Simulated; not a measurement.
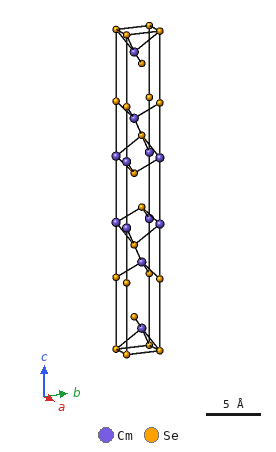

Starting structure of a crystal of Cm₂Se₃ (built on the Bi2Te3 type) (coarse preliminary run). Style: ball-and-stick. Shown: the conventional cell (3 times the calculation's cell), slightly off an axis. Lengths and directions refer to the drawn axes.

Case: volume 31.823 Å^3/atom.

Computed with DFT PBE, scalar-relativistic, plane waves, PAW.

Input
```yaml
crystal:
  lattice:
    - [2.1376914352, 1.2341967255, 10.0514572608]
    - [-2.1376914352, 1.2341967255, 10.0514572608]
    - [0.0, -2.4683934511, 10.0514572608]
  atoms:
    - { symbol: Cm, position: [0.3963598437, 0.3963598437, 0.3963598437], spin: 7.31 }
    - { symbol: Cm, position: [0.6036401563, 0.6036401563, 0.6036401563], spin: 7.31 }
    - { symbol: Se, position: [0.0, 0.0, 0.0] }
    - { symbol: Se, position: [0.2245759851, 0.2245759851, 0.2245759851] }
    - { symbol: Se, position: [0.7754240149, 0.7754240149, 0.7754240149] }
basis:
  ecutwfc: 420
  ecutrho_ratio: 4
kpoints:
  mp_grid: { grid: [6, 6, 6] }
hamiltonian:
  xc: pbe
scf:
  occupations: { method: gaussian, width: 0.05 }
output:
  forces: true
  stress: true
  eigenvalues: true
  populations: true
magnetization:
  spin_polarized: true
relax:
  f_tol: 0.01
  max_steps: 40
  cell: { stress_tol: 0.1, fix: [volume] }
```

What does the optimiser find from here?

Answer. The energy falls by 1.6 meV per atom in 2 accepted moves (5 points after the start). The largest force component goes from 0.13 to 0.0031 eV/Å. Pressure: −0.58 GPa at the start and 0.17 GPa at the end. The line search rejected the trial steps at points 1, 3 of the run. At 1 point the geometry stayed and the basis and grid were re-selected for the new cell (energy shift of less than 0.05 meV per atom at most each time). The largest moves relative to the cell, 0.049 Å, are those of Se4 and Se5. Se5 goes along −c. By element the largest moves are Se 0.049 Å, Cm 0.029 Å. The drawn cell changes at constant volume: a = b 4.275 → 4.251 Å (−0.6 %), c 30.154 → 30.507 Å (+1.2 %). Near-neighbour distances that change, for instance: Cm1–Se3 3.115 → 3.100 Å, Cm1–Se5 2.827 → 2.813 Å. The space group stays R-3m (No. 166). The run may lie on a higher electronic state than the lowest, so the end point isn't shown to be the ground-state structure. The run took about 8 core-minutes on a shared host.

The structure at the end:

```xyz
5
Lattice="2.1253 1.2270 10.1691 -2.1253 1.2270 10.1691 0.0000 -2.4541 10.1691" Properties=species:S:1:pos:R:3 pbc="T T T"
Cm    0.0000    0.0000   12.0630
Cm    0.0000    0.0000   18.4444
Se    0.0000    0.0000   30.5074
Se    0.0000    0.0000    6.9003
Se    0.0000    0.0000   23.6071
```

The end point in the same view:

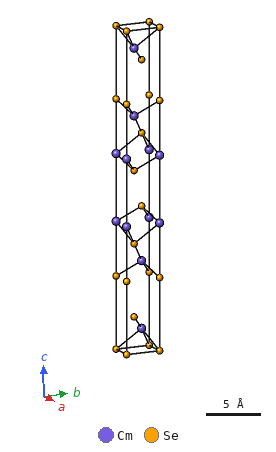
